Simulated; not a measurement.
**1T-BiTeBr monolayer in a perpendicular field**

What dipole does a perpendicular field induce in the 1T-BiTeBr monolayer, and does the gap follow? A positive field points along +c.

Program: an electronic-structure code. Level of theory: plane-wave DFT, PBE-D3(BJ), built-in PAW. Results are calculated unless marked as measured.

### Step 1. The starting structure

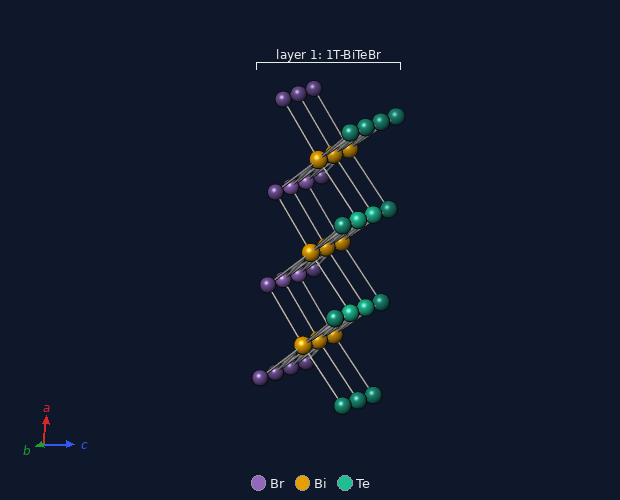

Start, viewed from the side, with the c axis across the page; bromine purple, bismuth orange, tellurium teal. 2×2×1 cells are drawn. Some periodic images of atoms are drawn too.

The cell holds 3 atoms: 1 Br, 1 Bi and 1 Te. Cell: a = 4.296 Å, b = 4.296 Å, c = 37.211 Å, α = 90.0°, β = 90.0°, γ = 120.0°. Vacuum lies along c.

### Step 2. Relaxation

The starting cell is a guess, so the in-plane lattice and the atoms are relaxed first, with the slab cut off from its images along the normal.

File input.yaml:

```yaml
crystal:
  lattice:
    - [4.2965, 0.0, 0.0]
    - [-2.14825, 3.7208781474, 0.0]
    - [0.0, 0.0, 37.210823101]
  atoms:
    - { symbol: Br, position: [0.6666666667, 0.3333333333, 0.458200023] }
    - { symbol: Bi, position: [0.0, 0.0, 0.4975467942] }
    - { symbol: Te, position: [0.3333333333, 0.6666666667, 0.541799977] }
  periodic: [true, true, false]
kpoints:
  mp_grid: { grid: [12, 12, 1] }
hamiltonian:
  xc: pbe
  dispersion: d3bj
scf:
  occupations: { method: fermi_dirac, width: 0.05 }
  convergence: { dr2_threshold: 1.0e-09 }
relax:
  f_tol: 0.004
  max_steps: 90
  cell: {}
output:
  write_potential: true
  write_density: true
  volumetric_format: npy
```

Run with:

```
$ dft run input.yaml --threads 2 --pin off --max-ram 3072MiB --backend cpu --events-out ev --progress --plain --runs-dir out
```

Numbers of over 12 decimals in the logs are rounded to 6 here.

What it wrote:

```text
Warning: relax.cell: scf.convergence.dr2_threshold = 1e-9 eV is looser than the 1.7452648399e-10 eV advised for a relaxation that steers and ends on the stress (1e-10 eV for each atom of the cell: 3, times the square of relax.cell.stress_2d_tol = 0.05 N/m over 13.1 Å (the atoms' height at the walk's start and 5 Å past either face), 3.814e-2 GPa, over a crystal's default 0.05). What an SCF threshold leaves in a stress goes as its square root, and in the free energy as the threshold itself, and one threshold admits the most on a small cell: [figures from the program's tests cut] Set scf.convergence.dr2_threshold to 1.7452648399e-10 eV or tighter. [rest of the remark cut]
Engine: dft, aarch64-unknown-linux-gnu
Pseudopotentials: kind: paw
Pseudopotential: Br, paw, valence charge 7, recommended cutoff 420 eV (normal), Br.paw
Pseudopotential: Bi, paw, valence charge 15, recommended cutoff 420 eV (normal), Bi.paw
Pseudopotential: Te, paw, valence charge 16, recommended cutoff 420 eV (normal), Te.paw
Functional definition: PBE
  parameter kappa = 0.804
  parameter beta = 0.066725
  exchange = pbe_x(kappa = kappa, mu = beta*pi^2/3)
  correlation = pbe_c(beta = beta)
Crystal: 3 atoms, lattice volume = 594.880 Å³
Basis set: ecut = 420 eV, 11567 PW (Γ), exchange–correlation on 60×60×500 points (8 copies of the dense FFT grid, shifted against one another)
Bands: 23, of which v1, the nominal top of the filled ones, is band 19 counted from 1 (18 counted from 0)
Symmetry: 6 space group operations
Space group: P3m1 (ITA 156), of the structure as read, at distance tolerance 8.4e-5 Å
k-points: 19 of 144 (time reversal used)
Non-local potential: Br, projectors of the file, l = 0: 2, l = 1: 2, l = 2: 2
Non-local potential: Bi, projectors of the file, l = 0: 2, l = 1: 2, l = 2: 2, l = 3: 2
Non-local potential: Te, projectors of the file, l = 0: 2, l = 1: 2, l = 2: 2, l = 3: 2
PAW form: soft (Blöchl's): semilocal exchange-correlation on the pseudo side does not see the compensation charge
PAW one-centre angular grid: Br, 110 points (default); XC on 64 Gauss nodes
PAW one-centre angular grid: Bi, 590 points (default); XC on 64 Gauss nodes
PAW one-centre angular grid: Te, 590 points (default); XC on 64 Gauss nodes
Initial density: superposition of atomic densities (neutral atoms: chi_scale 0, normalization atom), corrected by the library's trained network
Initial wavefunctions: pseudopotential atomic-orbital guess
Functional: x = pbe(κ = 0.804, μ = 0.219515), c = pbe(β = 0.066725)
SCF iter   1: F=—  HF=-22161.592379 eV  |F-HF|=—  |Δ(HF+E_count)|=         —  Δρ=8.97e-4  dr2=8.64e-2  ethr=1.77e-3  ⟨swp⟩=17.5  Hψ=3742  notcnv=0
preconditioner: auto → Resta (q_TF=auto, 1.725 Å⁻¹)  ε∞=1.5  [insulator: Δε(μ)=1.427 eV  Ē_g=9.112 eV  σ=0.050 eV  W_gap=1.00  n_scr=50 (ndim 8)  ℏωp=6.4 eV  f_vac=0.808  D(μ)=0.00/eV (n_scr^D=0)  ε∞_Penn≈1.5  vacuum switching on, ρ_ref=6.0e-3 e/Å³]
SCF iter   2: F=—  HF=-22161.630474 eV  |F-HF|=—  |Δ(HF+E_count)|=   3.81e-2  Δρ=2.50e-3  dr2=4.75e-1  ethr=2.27e-4  ⟨swp⟩=5.9  Hψ=1345  notcnv=0  recentre
SCF iter   3: F=—  HF=-22161.585328 eV  |F-HF|=—  |Δ(HF+E_count)|=   4.51e-2  Δρ=4.36e-4  dr2=7.96e-3  ethr=2.27e-4  ⟨swp⟩=5.8  Hψ=1105  notcnv=0
SCF iter   4: F=—  HF=-22161.585052 eV  |F-HF|=—  |Δ(HF+E_count)|=   2.76e-4  Δρ=1.80e-4  dr2=5.86e-4  ethr=2.09e-5  ⟨swp⟩=3.1  Hψ=893  notcnv=0
SCF iter   5: F=—  HF=-22161.585041 eV  |F-HF|=—  |Δ(HF+E_count)|=   1.12e-5  Δρ=1.07e-4  dr2=9.35e-5  ethr=1.54e-6  ⟨swp⟩=2.7  Hψ=736  notcnv=0
SCF iter   6: F=—  HF=-22161.585114 eV  |F-HF|=—  |Δ(HF+E_count)|=   7.34e-5  Δρ=3.03e-5  dr2=8.46e-6  ethr=2.46e-7  ⟨swp⟩=2.9  Hψ=865  notcnv=0  defer=1
SCF iter   7: F=—  HF=-22161.585118 eV  |F-HF|=—  |Δ(HF+E_count)|=   3.97e-6  Δρ=1.25e-5  dr2=2.15e-6  ethr=2.23e-8  ⟨swp⟩=3.4  Hψ=950  notcnv=0
SCF iter   8: F=—  HF=-22161.584928 eV  |F-HF|=—  |Δ(HF+E_count)|=   1.90e-4  Δρ=2.94e-6  dr2=1.07e-7  ethr=5.65e-9  ⟨swp⟩=2.1  Hψ=784  notcnv=0
SCF iter   9: F=—  HF=-22161.584928 eV  |F-HF|=—  |Δ(HF+E_count)|=   6.35e-9  Δρ=8.38e-7  dr2=1.33e-8  ethr=2.82e-10  ⟨swp⟩=3.5  Hψ=935  notcnv=0
SCF iter  10: F=-22161.584928 eV  HF=-22161.584928 eV  |F-HF|=3.09e-10  |Δ(HF+E_count)|=   1.76e-9  Δρ=3.25e-7  dr2=7.78e-10  ethr=2.63e-12  ⟨swp⟩=10.7  Hψ=4037  notcnv=0
SCF 1 converged in 10 iterations: F = -22161.584928 eV  dr2 = 7.78e-10
  greatest PAW one-centre occupation: 0.998 electrons in one spin orbital (limit 2), on the Te atom at site 2 (counted from 0), in its partial waves of l = 2
relax step   1: F+E_penalty+E_count = -22161.58492812 eV  Δ(F+E_penalty+E_count) = +0.000e0 eV  max|allowed force component| = 1.622e0 eV/Å  Δτ_max = 0.0000 Å  P = +3.274 N/m  Ω = 594.880 Å³  fix = [c, alpha, beta]  reactions: c +0.000 N/m  (10 SCF iters, accepted)
Crystal: 3 atoms, lattice volume = 600.227 Å³
Basis set: ecut = 420 eV, 11699 PW (Γ), exchange–correlation on 60×60×500 points (8 copies of the dense FFT grid, shifted against one another)
Initial density: handed on by an earlier stage of this run
Initial wavefunctions: those handed on with the density
iter 1 solved again at ethr=3.98e-4 eV; its pass at ethr=3.10e-3 eV (dr2=1.51e-1 eV) is discarded
SCF iter   1: F=—  HF=-22161.920799 eV  |F-HF|=—  |Δ(HF+E_count)|=         —  Δρ=2.06e-3  dr2=1.81e-1  ethr=3.98e-4  ⟨swp⟩=2.3  Hψ=3437  notcnv=0
eigensolver tolerance schedule calibrated: the retry pair's looser diagonalisation under-reported the residual by θ = 0.16 (0.18/decade); ethr = c·dr2/N_el runs at the constant in force after the calibration composes with the one it found (an armed cap, an earlier calibration), c = 3.0e-2
preconditioner: auto → Resta (q_TF=auto, 1.722 Å⁻¹)  ε∞=1.6  [insulator: Δε(μ)=1.593 eV  Ē_g=7.748 eV  σ=0.050 eV  W_gap=1.00  n_scr=50 (ndim 8)  ℏωp=6.1 eV  f_vac=0.799  D(μ)=0.00/eV (n_scr^D=0)  ε∞_Penn≈1.6  vacuum switching on, ρ_ref=4.4e-3 e/Å³]
SCF iter   2: F=—  HF=-22161.972808 eV  |F-HF|=—  |Δ(HF+E_count)|=   5.20e-2  Δρ=3.39e-3  dr2=8.35e-1  ethr=1.42e-4  ⟨swp⟩=5.9  Hψ=1350  notcnv=0  recentre
SCF iter   3: F=—  HF=-22161.900506 eV  |F-HF|=—  |Δ(HF+E_count)|=   7.23e-2  Δρ=1.18e-3  dr2=3.41e-2  ethr=1.42e-4  ⟨swp⟩=5.1  Hψ=1077  notcnv=0
SCF iter   4: F=—  HF=-22161.896256 eV  |F-HF|=—  |Δ(HF+E_count)|=   4.25e-3  Δρ=4.32e-4  dr2=7.99e-4  ethr=2.67e-5  ⟨swp⟩=3.0  Hψ=789  notcnv=0
SCF iter   5: F=—  HF=-22161.896348 eV  |F-HF|=—  |Δ(HF+E_count)|=   9.19e-5  Δρ=1.08e-4  dr2=7.83e-5  ethr=6.27e-7  ⟨swp⟩=3.0  Hψ=961  notcnv=0
[...]
SCF iter   4: F=—  HF=-22161.916560 eV  |F-HF|=—  |Δ(HF+E_count)|=   5.74e-4  Δρ=1.74e-4  dr2=1.30e-4  ethr=1.26e-5  ⟨swp⟩=1.9  Hψ=589  notcnv=0
SCF iter   5: F=—  HF=-22161.916564 eV  |F-HF|=—  |Δ(HF+E_count)|=   3.82e-6  Δρ=4.49e-5  dr2=7.50e-6  ethr=3.41e-7  ⟨swp⟩=3.1  Hψ=757  notcnv=0
SCF iter   6: F=—  HF=-22161.916586 eV  |F-HF|=—  |Δ(HF+E_count)|=   2.19e-5  Δρ=1.79e-5  dr2=1.32e-6  ethr=1.97e-8  ⟨swp⟩=3.2  Hψ=819  notcnv=0
SCF iter   7: F=—  HF=-22161.916393 eV  |F-HF|=—  |Δ(HF+E_count)|=   1.93e-4  Δρ=2.13e-6  dr2=2.47e-8  ethr=3.47e-9  ⟨swp⟩=3.1  Hψ=809  notcnv=0
SCF iter   8: F=—  HF=-22161.916393 eV  |F-HF|=—  |Δ(HF+E_count)|=   2.98e-8  Δρ=5.57e-7  dr2=1.20e-9  ethr=6.51e-11  ⟨swp⟩=3.2  Hψ=880  notcnv=0
SCF iter   9: F=-22161.916393 eV  HF=-22161.916393 eV  |F-HF|=3.64e-11  |Δ(HF+E_count)|=   4.10e-9  Δρ=1.00e-7  dr2=9.86e-11  ethr=2.63e-12  ⟨swp⟩=11.9  Hψ=3447  notcnv=0
SCF 3 converged in 9 iterations: F = -22161.916393 eV  dr2 = 9.86e-11
relax step   3: F+E_penalty+E_count = -22161.91639349 eV  Δ(F+E_penalty+E_count) = -2.023e-2 eV  max|allowed force component| = 1.644e-1 eV/Å  Δτ_max = 0.0658 Å  P = -0.368 N/m  Ω = 599.519 Å³  energy of the carried Pulay correction = -1.194e-4 eV  fix = [c, alpha, beta]  reactions: c -0.000 N/m  (9 SCF iters, accepted)
[...]
relax step   4: F+E_penalty+E_count = -22161.91985602 eV  Δ(F+E_penalty+E_count) = -3.463e-3 eV  max|allowed force component| = 4.236e-2 eV/Å  Δτ_max = 0.0155 Å  P = -0.261 N/m  Ω = 595.415 Å³  energy of the carried Pulay correction = -1.380e-5 eV  fix = [c, alpha, beta]  reactions: c -0.000 N/m  (8 SCF iters, accepted)
[...]
relax step   5: F+E_penalty+E_count = -22161.92160767 eV  Δ(F+E_penalty+E_count) = -1.752e-3 eV  max|allowed force component| = 2.259e-2 eV/Å  Δτ_max = 0.0147 Å  P = -0.048 N/m  Ω = 588.832 Å³  energy of the carried Pulay correction = +1.571e-4 eV  fix = [c, alpha, beta]  reactions: c -0.000 N/m  (8 SCF iters, accepted)
[...]
relax step   6: F+E_penalty+E_count = -22161.92170265 eV  Δ(F+E_penalty+E_count) = -9.498e-5 eV  max|allowed force component| = 5.929e-3 eV/Å  Δτ_max = 0.0014 Å  P = -0.006 N/m  Ω = 587.798 Å³  energy of the carried Pulay correction = +1.841e-4 eV  fix = [c, alpha, beta]  reactions: c -0.000 N/m  (7 SCF iters, accepted)
[...]
relax step   7: F+E_penalty+E_count = -22161.92170799 eV  Δ(F+E_penalty+E_count) = -5.339e-6 eV  max|allowed force component| = 6.691e-5 eV/Å  Δτ_max = 0.0004 Å  P = +0.000 N/m  Ω = 587.693 Å³  energy of the carried Pulay correction = +1.869e-4 eV  fix = [c, alpha, beta]  reactions: c +0.000 N/m  (5 SCF iters, accepted)
Initial wavefunctions: pseudopotential atomic-orbital guess (no wavefunctions were taken with the density)
iter 1 solved again at ethr=2.41e-6 eV; its pass at ethr=3.10e-3 eV (dr2=9.17e-4 eV) is discarded
SCF iter   1: F=—  HF=-22161.921727 eV  |F-HF|=—  |Δ(HF+E_count)|=         —  Δρ=5.58e-6  dr2=4.83e-8  ethr=2.41e-6  ⟨swp⟩=4.8  Hψ=5051  notcnv=0
eigensolver tolerance schedule: the retry pair's looser diagonalisation over-reported the residual by 18970.00 of it (diagonalisation noise at an unbounded share of the residual, at the tolerance the schedule requests for it); recorded, not acted on — ethr = c·dr2/N_el stays at c = 1.0e-1
SCF iter   2: F=—  HF=-22161.921527 eV  |F-HF|=—  |Δ(HF+E_count)|=   2.00e-4  Δρ=2.92e-6  dr2=3.31e-8  ethr=1.27e-10  ⟨swp⟩=6.3  Hψ=1828  notcnv=0
SCF iter   3: F=—  HF=-22161.921527 eV  |F-HF|=—  |Δ(HF+E_count)|=   5.01e-9  Δρ=1.63e-6  dr2=6.23e-8  ethr=8.71e-11  ⟨swp⟩=2.6  Hψ=825  notcnv=0
SCF iter   4: F=—  HF=-22161.921527 eV  |F-HF|=—  |Δ(HF+E_count)|=   9.11e-9  Δρ=1.34e-6  dr2=1.30e-7  ethr=8.71e-11  ⟨swp⟩=3.6  Hψ=785  notcnv=0
SCF iter   5: F=—  HF=-22161.921527 eV  |F-HF|=—  |Δ(HF+E_count)|=   1.06e-8  Δρ=3.69e-7  dr2=3.62e-9  ethr=8.71e-11  ⟨swp⟩=1.6  Hψ=477  notcnv=0
SCF iter   6: F=-22161.921527 eV  HF=-22161.921527 eV  |F-HF|=6.91e-11  |Δ(HF+E_count)|=  1.35e-10  Δρ=1.50e-7  dr2=6.23e-11  ethr=2.63e-12  ⟨swp⟩=14.5  Hψ=4143  notcnv=0
SCF 8 converged in 6 iterations: F = -22161.921527 eV  dr2 = 6.23e-11
relax step   8: F+E_penalty+E_count = -22161.92152704 eV  Δ(F+E_penalty+E_count) = +1.809e-4 eV  max|allowed force component| = 1.046e-4 eV/Å  Δτ_max = 0.0000 Å  P = -0.000 N/m  Ω = 587.693 Å³  fix = [c, alpha, beta]  reactions: c -0.000 N/m  stress off target by 3.81e-4 N/m on what of the cell is left free  SCF on the basis re-selected at this cell (its energy is not comparable with the rows above)  (6 SCF iters)
basis re-selected at this cell: Δ(F+E_penalty+E_count) = +1.809e-4 eV, ΔP = -0.001 N/m vs the last step (what re-selecting the basis moved, of the pressure what is left beyond the Pulay correction that the steps carried, after the strain that the cell walked since its last selection, with what the two solves' SCF thresholds leave and, on support functions, any second-order correction that the steps lacked; it is no m [...]
WARN: The output density's exchange-correlation potential varies sharply where the density is thin. Do not read a vacuum level from v_tot or v_xc, or from such a field of the output density. On a cell that repeats whose density bears no net charge and no dipole along the vacuum's axis use v_es (v_loc + v_h of the components); under efield.dipole_correction with no amplitude use v_es + v_field, which holds any externa [...]
SCF converged after 6 iterations
Free energy (F): -22161.921527 eV
Harris-Foulkes:  -22161.921527 eV  (|F-HF|=6.91e-11)
Internal energy: -22161.921527 eV  (E = F + TS)
E sigma→0 (E₀):  -22161.921527 eV
Fermi energy:    -5.174604 eV
--- Per-component energies (eV) ---
  E_band       = -899.092097
  E_kinetic    = 613.766340
  E_local      = -66564.840365  (includes V_loc(G=0)·N_el)
  E_nonlocal   = 321.755931
  E_hartree    = 32879.429080
  E_xc         = -539.796731
  E_vxc        = -351.262659  (∫ρ·V_xc dr)
  E_paw        = -17571.674678  (= ΣΔE_a)
  E_vpaw       = -677.369241  (= ΣTr[D̂ρ^β])
  E_aug_tail   = -0.000609  (compensation charges beyond the density's cutoff)
  E_ewald      = 28700.188696
  E_disp       = -0.749191  (pairwise vdW)
  E_smearing   = -0.000000  (= −TS)
  E_closure    = -0.000000  (closes the sum)
  Σ components = -22161.921527   (vs F -22161.921527, Δ=0.00e0)
--- Forces (eV/Å), atoms counted from 1 ---
  atom   1  Br     0.00000000    -0.00000000     0.00003592
  atom   2  Bi    -0.00000000     0.00000000    -0.00010442
  atom   3  Te     0.00000000     0.00000000     0.00006896
  max |Σ_I F_I| component: 4.54e-7 eV/Å
--- 2D stress c σ (N/m, compression-positive) ---
       -0.000381       0.000000      -0.000000
        0.000000      -0.000381       0.000000
       -0.000000       0.000000      -0.000000
  P = ½ c Tr σ = -0.0004 N/m
--- Band table (eV; the first three rows and the last of 19) ---
  k-point 0: bands = [... 15 lower, -7.6153, -6.5138, -6.2620, -6.2620, -4.3755, -3.4566, -3.4566, -0.8828]
  k-point 1: bands = [... 15 lower, -7.6830, -6.8018, -6.3237, -6.1931, -4.0290, -3.4777, -3.3449, -0.7898]
  k-point 2: bands = [... 15 lower, -7.8601, -7.1925, -6.4657, -6.1454, -3.8851, -3.0900, -2.9864, -0.5781]
  k-point 18: bands = [... 15 lower, -9.1593, -7.4413, -7.1144, -6.5864, -3.1599, -2.3308, -2.0718, 1.1106]
  the weakly bound empty levels are not read free of the cell's end (no_gap_told)
--- Relaxed structure (7 steps of the walk, 7 accepted, 1 SCFs on fresh bases) ---
  F+E_penalty+E_count = -22161.92152704 eV   max|allowed force component| = 1.046e-4 eV/Å   (the final SCF, on the basis selected at the relaxed cell)
  cell:  # Å, volume = 587.6934 Å³
    - [4.270468, 0, 0]
    - [-2.135234, 3.698334, 0]
    - [0, 0, 37.210823101]
  atoms:
    - { symbol: Br, position: [0.666667, 0.333333, 0.450390] }
    - { symbol: Bi, position: [0, 0, 0.499753] }
    - { symbol: Te, position: [0.333333, 0.666667, 0.547405] }
```

The job ended after 91 s (2 threads of Arm Neoverse V2, shared host; peak memory 0.79 GiB; 3 min of CPU time).

Relaxation path:

| step | energy less that of the first step (eV) | largest force component (eV/Å) | volume (Å³) |
| --- | --- | --- | --- |
| 1 | 0.0000 | 1.6216 | 594.88 |
| 2 | -0.3112 | 0.4036 | 600.23 |
| 3 | -0.3315 | 0.1644 | 599.52 |
| 4 | -0.3349 | 0.0424 | 595.41 |
| 5 | -0.3367 | 0.0226 | 588.83 |
| 6 | -0.3368 | 0.0059 | 587.80 |
| 7 | -0.3368 | 0.0001 | 587.69 |
| 8* | -0.3366 | 0.0001 | 587.69 |

Relaxation steps marked * repeat the geometry before them on a plane-wave basis chosen anew for their cell, so energy and pressure can jump there.

Forces are held to the 6 operations that the run works with; a distortion that breaks them can't arise in this run.

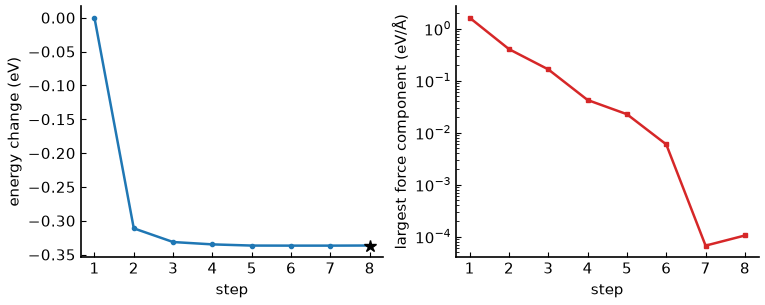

Energy and largest force along the relaxation. Stars mark steps on a basis chosen anew.

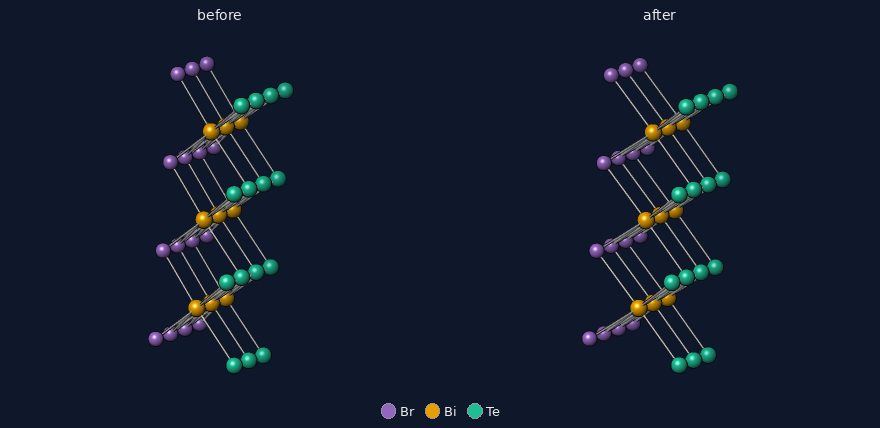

Before and after, at one scale.

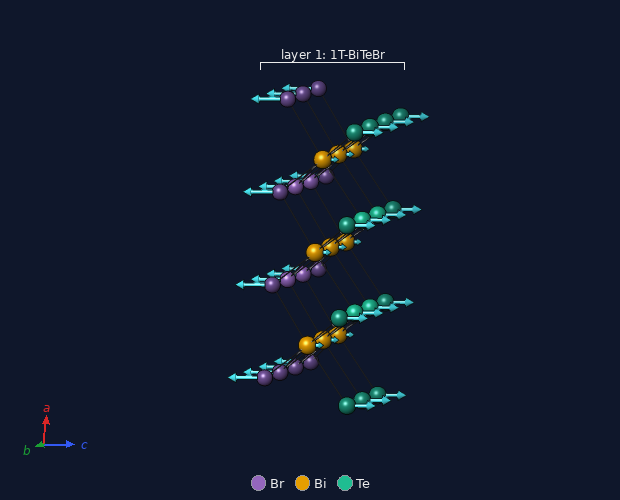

Displacements in the relaxation, exaggerated, measured against the changing cell; the longest in the cell stands for 0.29 Å. 2×2×1 cells are drawn. Some periodic images of atoms are drawn too.

| cell as run | before | after | change |
| --- | --- | --- | --- |
| a (Å) | 4.296 | 4.270 | -0.6 % |
| b (Å) | 4.296 | 4.270 | -0.6 % |

The atoms that moved most (Å, along periodic axes as changes of fractional coordinates times the final cell, across vacuum about the mean position):

| atom | dx | dy | dz | length |
| --- | --- | --- | --- | --- |
| Br1 | 0.000 | 0.000 | -0.291 | 0.291 |
| Te3 | 0.000 | 0.000 | 0.209 | 0.209 |
| Bi2 | 0.000 | 0.000 | 0.082 | 0.082 |

The relaxed structure:

```xyz
3
Lattice="4.2705 0.0000 0.0000 -2.1352 3.6983 0.0000 0.0000 0.0000 37.2108" Properties=species:S:1:pos:R:3
Br    2.1352    1.2328   16.7594
Bi    0.0000    0.0000   18.5962
Te    0.0000    2.4656   20.3694
```

The lattice constant a goes from 4.296 to 4.270 Å.

(Continued in part 2 of 2.)

[Logs are printed without paths, hosts, clocks, repeated set-up lines and the standing remarks that a program may print on its own settings, such as how far it seeks lower states.]

[Hosts, paths, dates, database ids (printed as entryN), source tags and the programs' standing remarks are cut or masked in the printed files.]

[Maps of the electrostatic potential energy from the program leave out the sawtooth potential of an applied field or a dipole correction, so their vacuum need not be flat; planar profiles and work functions include it.]
